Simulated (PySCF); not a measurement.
# C₂H₁₀NPSi₂: NMR shielding calculation

C₂H₁₀NPSi₂, SMILES C=C[SiH2]N[SiH2]P, computed with GIAO PBE0/pcSseg-1 NMR shielding, non-relativistic, gas phase (PySCF 2.14.0).

The geometry comes from this level: GFN2-xTB. Figures and captions count atoms from 1; the log counts them from 0 in places.

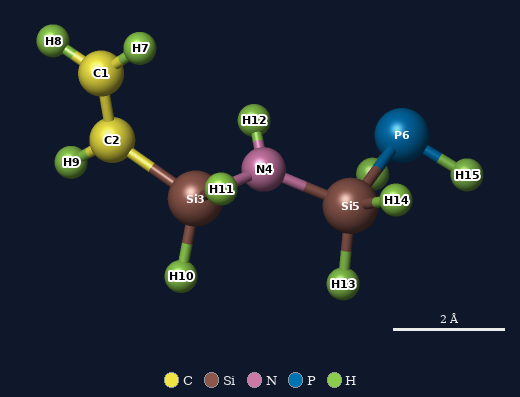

Fig. 1: The structure as given in the input (ball-and-stick view, seen at a tilt; atoms are numbered from 1 in the order of the input).

Input file
```
{"job": {"kind": "nmr", "xc": "PBE0", "basis": "pcSseg-1"}, "charge": 0, "multiplicity": 1}
C     -2.873356     1.529038     0.199556
C     -2.345339     0.606044    -0.588521
Si    -1.225481    -0.787328     0.004776
N      0.376542    -0.119092     0.080126
Si     1.846136    -0.934672     0.463608
P      3.422470     0.654145     0.356016
H     -2.701216     1.529455     1.264024
H     -3.501689     2.325379    -0.171254
H     -2.561782     0.657113    -1.648870
H     -1.200611    -1.892593    -0.955687
H     -1.628960    -1.270684     1.330100
H      0.426639     0.887593     0.053643
H      2.024759    -2.036804    -0.488127
H      1.841266    -1.485415     1.826026
H      4.467347    -0.204370     0.635191
H      3.625677     0.551133    -1.007350
```

The first line tells a small driver script what to run in PySCF; the rest is the geometry in Å.

Launch command:
```bash
OMP_NUM_THREADS=1 python <driver script> task.json out
```

Output
```
coarse grid: 14312 points
cycle   1  E = -1056.6520011871  dE =  3.436e-01  |g| = 5.074e-01  |ddm| = 3.572e+00
cycle   2  E = -1056.6046844947  dE =  4.732e-02  |g| = 6.823e-01  |ddm| = 1.104e+00
cycle   3  E = -1056.7090630640  dE = -1.044e-01  |g| = 8.199e-02  |ddm| = 7.357e-01
cycle   4  E = -1056.7105293276  dE = -1.466e-03  |g| = 2.805e-02  |ddm| = 1.056e-01
cycle   5  E = -1056.7107255999  dE = -1.963e-04  |g| = 6.756e-03  |ddm| = 2.905e-02
cycle   6  E = -1056.7107347845  dE = -9.185e-06  |g| = 3.558e-03  |ddm| = 8.101e-03
cycle   7  E = -1056.7107379106  dE = -3.126e-06  |g| = 5.742e-04  |ddm| = 2.991e-03
final grid: 122912 points
cycle   8  E = -1056.7425346186  dE = -1.928e-05  |g| = 6.777e-03  |ddm| = 2.037e-02
cycle   9  E = -1056.7425279616  dE =  6.657e-06  |g| = 8.711e-03  |ddm| = 1.407e-02
cycle  10  E = -1056.7425455800  dE = -1.762e-05  |g| = 1.054e-03  |ddm| = 8.169e-03
cycle  11  E = -1056.7425458319  dE = -2.519e-07  |g| = 1.921e-04  |ddm| = 1.078e-03
cycle  12  E = -1056.7425458399  dE = -8.033e-09  |g| = 6.599e-05  |ddm| = 1.888e-04
cycle  13  E = -1056.7425458408  dE = -9.250e-10  |g| = 2.705e-05  |ddm| = 7.495e-05
```

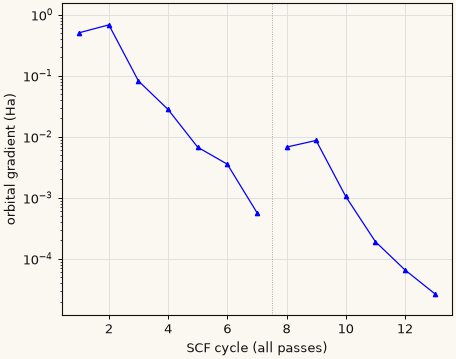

Fig. 2: Convergence of the self-consistent field: orbital gradient against the SCF cycle. The dotted line marks the change from a coarse to the final integration grid. The first 7 cycles use a coarse grid, the final grid takes over at cycle 8, and the field converges after 13 cycles in all.

```
converged SCF energy = -1056.7425458408

GIAO shielding tensors (ppm)
atom      isotropic    diamagn.    paramagn.     s11        s22        s33       span
  0 C       41.542     253.824    -212.282    -84.820     44.553    164.894    249.714
  1 C       44.971     262.133    -217.162    -78.683     31.612    181.984    260.667
  2 Si     388.373     881.828    -493.455    364.161    385.981    414.978     50.817
  3 N      256.294     328.597     -72.303    209.935    277.278    281.668     71.733
  4 Si     386.182     880.796    -494.614    351.603    359.831    447.113     95.510
  5 P      618.894     967.627    -348.734    553.016    619.753    683.912    130.896
  6 H       25.428      32.045      -6.616     21.420     24.964     29.902      8.482
  7 H       25.087      28.167      -3.080     22.102     24.689     28.470      6.369
  8 H       24.941      31.087      -6.146     22.409     25.171     27.241      4.832
  9 H       26.744      30.359      -3.615     23.542     25.001     31.688      8.145
 10 H       26.737      30.505      -3.769     23.489     24.839     31.882      8.393
 11 H       32.360      36.992      -4.632     22.369     32.691     42.021     19.651
 12 H       26.312      30.016      -3.704     22.528     25.129     31.278      8.750
 13 H       26.622      29.569      -2.948     22.698     25.244     31.922      9.225
 14 H       30.744      28.780       1.963     25.567     26.794     39.871     14.304
 15 H       30.432      30.508      -0.076     25.136     27.639     38.522     13.386
```

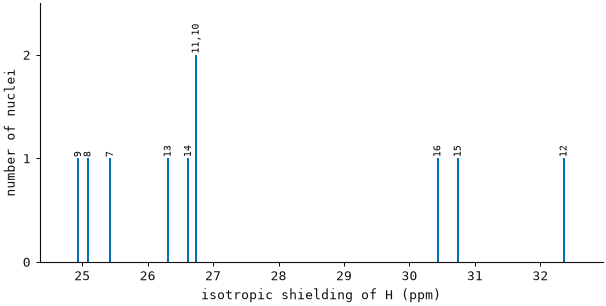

Fig. 3: Isotropic shieldings of the hydrogen nuclei in this fixed geometry, labelled by atom number; shielding grows to the right, so chemical shift grows to the left. The least shielded is H9 (24.9 ppm), the most shielded H12 (32.4 ppm).

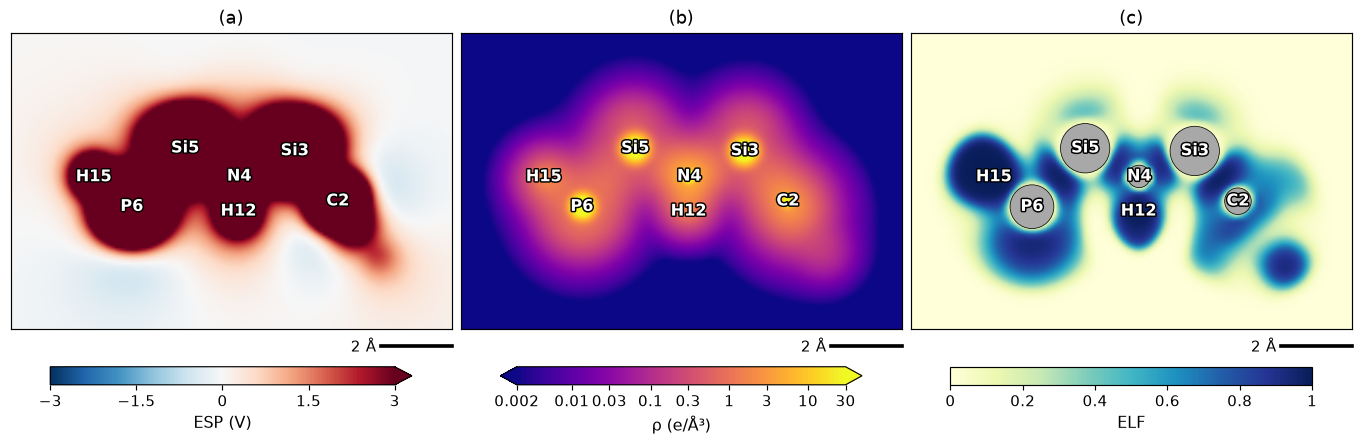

Fig. 4: (a) electrostatic potential; (b) electron density; (c) electron localisation function on the plane of atoms Si3, N4 and Si5. Grey discs, where drawn, cover atomic cores. C–Si (1.88 Å): ρ is about 0.94 e/Å³ halfway; the ELF peaks at about 0.95 between the atoms (localised, shared-pair bonding). Si–P (2.24 Å): ρ is about 0.76 e/Å³ halfway; the ELF peaks at about 0.95 between the atoms (a covalent bond).

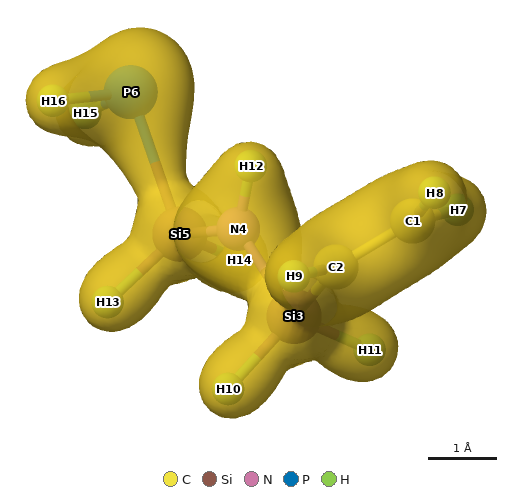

Fig. 5: Isosurface of the total electron density at 0.5 e/Å³ (yellow), seen at an oblique angle. At this value the surface is in one piece. On the grid the lowest density along these lines, outside the cores, is 2.3 e/Å³ (C–C, 1.32 Å), 0.91 e/Å³ (Si–N, 1.72 Å), 0.8 e/Å³ (C–Si, 1.88 Å) and 0.65 e/Å³ (Si–P, 2.24 Å).

Results in brief

- outcome: converged
- total energy: −1056.742546 hartree
- HOMO: −7.34 eV
- LUMO: −0.67 eV
- dipole moment: 0.81 D
- isotropic shielding, C: 41.5 to 45.0 ppm
- isotropic shielding, Si: 386.2 to 388.4 ppm
- isotropic shielding, N: 256.3 ppm
- isotropic shielding, P: 618.9 ppm
- isotropic shielding, H: 24.9 to 32.4 ppm
- hardware: 1 CPU thread, shared host
- wall time: 31 s
- peak memory: 0.79 GiB

Hardware: one thread of Arm Neoverse V1. The machine was shared with other jobs.
